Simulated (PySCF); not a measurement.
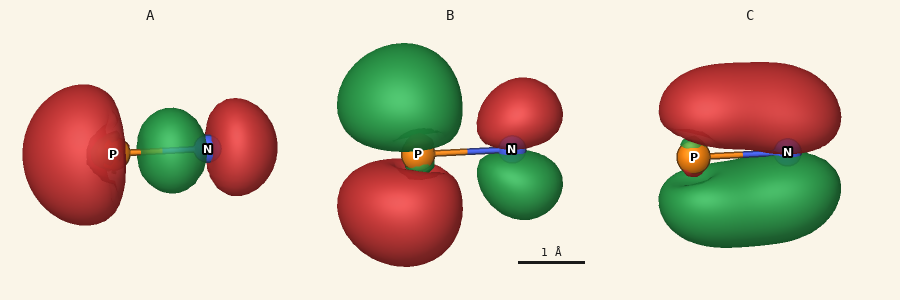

Figure. PN (charge +1, doublet). Three frontier α-spin orbitals, each drawn at the value that holds 80 % of its norm (green and red are the two phases), in no order; of a degenerate pair one member is drawn.

The calculation used PBE0/aug-pcseg-1, non-relativistic, at a bond length of 1.487 Å in PySCF 2.14.0.

Q: Name the orbitals and rank them from lowest to highest energy.

A: Orbital A: σ, occupied in this spin, −19.67 eV; shared between the atoms (P 60 %, N 40 %).
Orbital C: π, occupied in this spin, −18.66 eV; bonding, with no node between the atoms.
Orbital B: π, empty in this spin, −10.67 eV; mainly on P (80 %).
